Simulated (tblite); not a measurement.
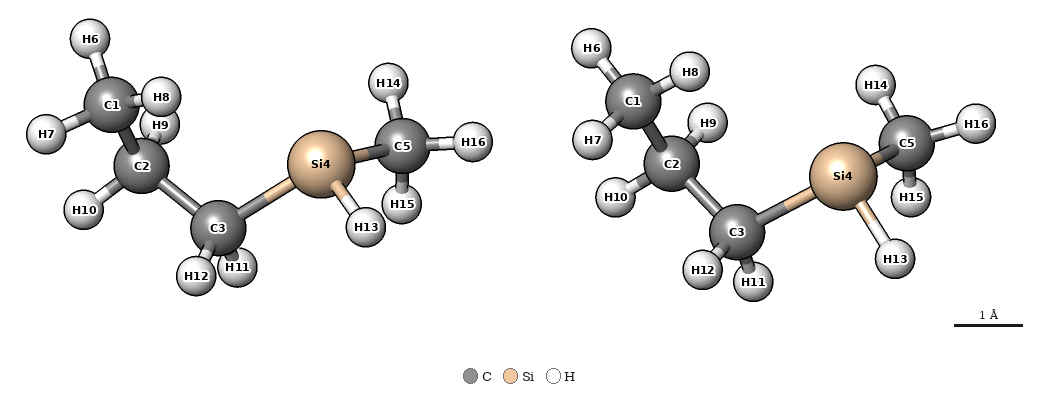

Two geometries of C$_{4}$H$_{11}$Si (charge −1), drawn at one scale. One is the start of a relaxation, the other its converged end. The picture is a ball-and-stick view, seen at a tilt.

The calculation used GFN2-xTB geometry optimisation, gas phase (tblite 0.8.0). 

### Which one is relaxed?

The right one is the relaxed one. H13 moves most after the best rigid fit: 0.56 Å. Largest moves by element: H 0.56 Å, Si 0.34 Å, C 0.23 Å. Some distances before and after: Si4–C5 1.850 → 1.914 Å, C3–Si4 1.874 → 1.917 Å, C1–H7 1.128 → 1.090 Å, C1–H6 1.124 → 1.092 Å. Bond angles that change, for instance: C3–Si4–C5 112.5° → 101.4°, C2–C1–H8 114.6° → 108.1°, C5–Si4–H13 106.5° → 100.5°. Groups turn about C1–C2 by about 40°, C3–Si4 by about 30°, Si4–C5 by about 20°. The energy falls by 12.0 kcal/mol in 112 geometry steps.
